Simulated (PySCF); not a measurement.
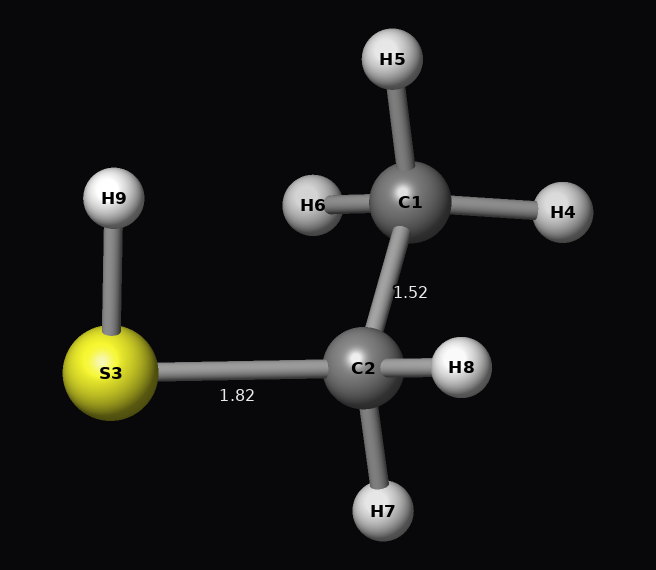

Bond lengths are marked in Å; every bond is drawn as one stick. Computed geometry: PBE0-D3(BJ)/def2-SVP optimisation. No frequency run is at hand to confirm it as a minimum.

Which of the marked bonds are single, double, triple or aromatic?

C1–C2 single; C2–S3 single.

Give the structure as SMILES.

CCS

The PBE0-D3(BJ)/def2-SVP geometry optimisation behind this (9 atoms in its input) needed 18 s of wall time on one thread (processor not recorded).
